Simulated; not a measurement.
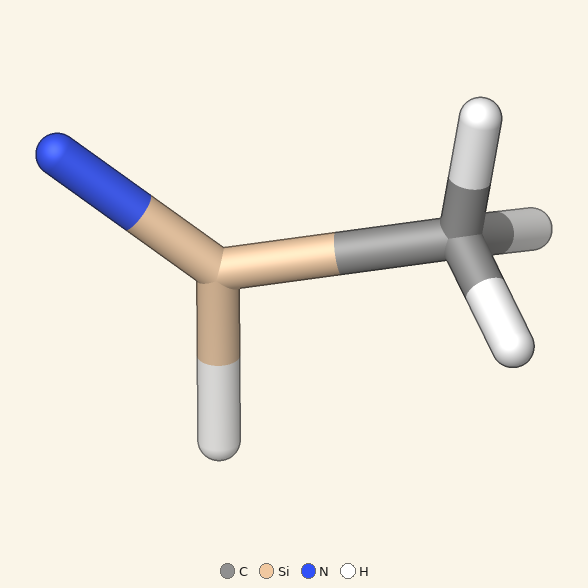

Figure made from data computed with an electronic-structure code.

State: charge −1, singlet.

Identify the structure.

The species is CH4NSi(-). This geometry has Cs symmetry. Coordination: 1 C tetrahedral; 1 Si trigonal planar.

The PBE0-D4/def2-TZVPD run behind this (7 atoms in its input) took 17 s of wall time on 2 threads of Arm Neoverse V1. The host was shared, and the program was a development build.
